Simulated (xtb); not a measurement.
**TiCl4 (titanium tetrachloride): GFN1-xTB**

We compute charged excitations of TiCl4 (titanium tetrachloride). 

The results are computed with xtb 6.7.1.

5 further runs of the same task are left out: 5 set aside as unsound or not needed.

## 1. Starting point

The species is TiCl4 (5 atoms), meant as a singlet with charge 0. As SMILES, `[Cl][Ti]([Cl])([Cl])[Cl]`. Geometry: optimised at GFN1-xTB.

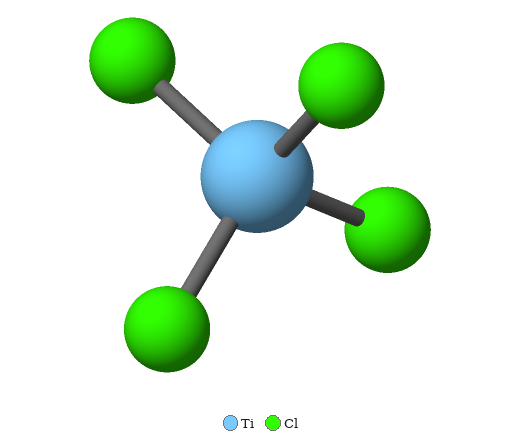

Viewed from a chosen angle; titanium blue, chlorine green.

## 2. Charged excitations at GFN1-xTB

Input file xcontrol:

```
$chrg 0
$spin 0
$end
```

Input file struc.xyz:

```xyz
5
start
Ti     0.00004000    -0.00006400     0.00003300
Cl     0.00962200    -0.01475700     2.13108000
Cl     2.00600700     0.00986000    -0.71945800
Cl    -1.01195100     1.74243800    -0.69369000
Cl    -1.00370700    -1.73748700    -0.71796500
```

Run with:

```console
$ xtb struc.xyz --gfn 1 --acc 0.001 --input xcontrol --vipea > run.log
```

Standard output:

```text
* xtb version 6.7.1
[...]
          :  # basis functions                  50          :
[...]
          :  # electrons                        32          :
[...]
          :  Hamiltonian                  GFN1-xTB          :
[...]
          :  net charge                          0          :
          :  unpaired electrons                  0          :
[...]
   *** convergence criteria satisfied after 19 iterations ***
[...]
         ::                     SUMMARY                     ::
         :::::::::::::::::::::::::::::::::::::::::::::::::::::
         :: total energy             -18.483881486428 Eh    ::
         :: gradient norm              0.000008219167 Eh/a0 ::
         :: HOMO-LUMO gap              2.900728686534 eV    ::
         ::.................................................::
         :: SCC energy               -18.527701161992 Eh    ::
         :: -> electrostatic           0.050200935838 Eh    ::
         :: repulsion energy           0.047212908591 Eh    ::
         :: dispersion energy         -0.003393233027 Eh    ::
         :: halogen bond corr.         0.000000000000 Eh    ::
         :: add. restraining           0.000000000000 Eh    ::
         :: total charge               0.000000000000 e     ::
         :::::::::::::::::::::::::::::::::::::::::::::::::::::
[...]
        17        0.5000           -0.1978251              -5.3831 (HOMO)
        18        0.5000           -0.1978251              -5.3831 (LUMO)
[...]
     #   Z sym  total        # sym  WBO       # sym  WBO       # sym  WBO
 ---------------------------------------------------------------------------
     1  22 Ti   3.888 --     4 Cl   0.972     5 Cl   0.972     3 Cl   0.972
                             2 Cl   0.972
     2  17 Cl   1.084 --     1 Ti   0.972
     3  17 Cl   1.084 --     1 Ti   0.972
     4  17 Cl   1.084 --     1 Ti   0.972
     5  17 Cl   1.084 --     1 Ti   0.972
 ---------------------------------------------------------------------------
[...]
          | TOTAL ENERGY              -18.782476715922 Eh   |
          | GRADIENT NORM               0.045124471998 Eh/α |
          | HOMO-LUMO GAP               0.000000388515 eV   |
           -------------------------------------------------
[...]
```

Standard error:

```text
normal termination of xtb
```

Wall time 0.13 s (1 thread of Intel Xeon at 2.70GHz, shared host).

## 3. Summary of results

Level: GFN1-xTB.

| quantity | value |
| --- | --- |
| total energy | -18.48388 Eh |
| dispersion energy | -8.91 kJ/mol |
| vertical ionisation energy (program's own) | 11.01 eV |
| vertical electron affinity (program's own) | 3.28 eV |
